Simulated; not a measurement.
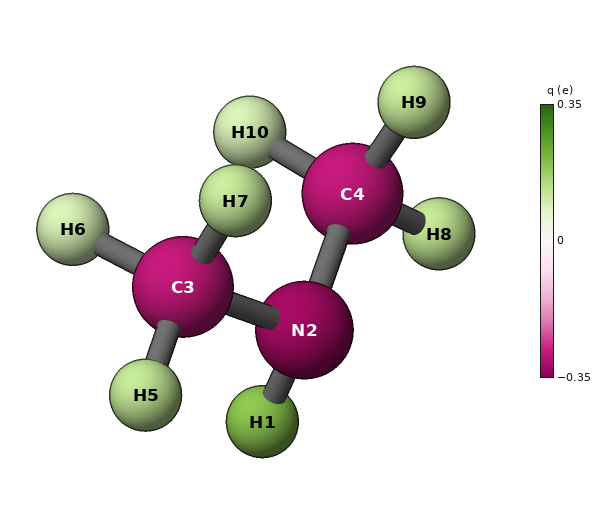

Atoms are coloured by their Mulliken charges. The computed structure is the end point of a PBE0-D4/def2-TZVP optimisation. Properties computed with RKS PBE0-D4/def2-TZVP.

### Which atom carries the highest charge (most positive or least negative)?

H1 (0.20 e).

### And the lowest?

N2 (−0.32 e).

Give the Mulliken charges atom by atom.

```
atom  value (e)
  H1       0.20
  N2      −0.32
  C3      −0.28
  C4      −0.28
  H5       0.13
  H6       0.10
  H7       0.12
  H8       0.13
  H9       0.12
 H10       0.10
```

Mulliken values depend strongly on the basis set and can even reverse the polarity of a bond.

Run time: a run of the PBE0-D4/def2-TZVP relaxation behind this (10 atoms in its input) took 3.2 s (wall time) on 8 threads of Arm Neoverse V2. The host was shared, so the time is rough. The program was a development build.
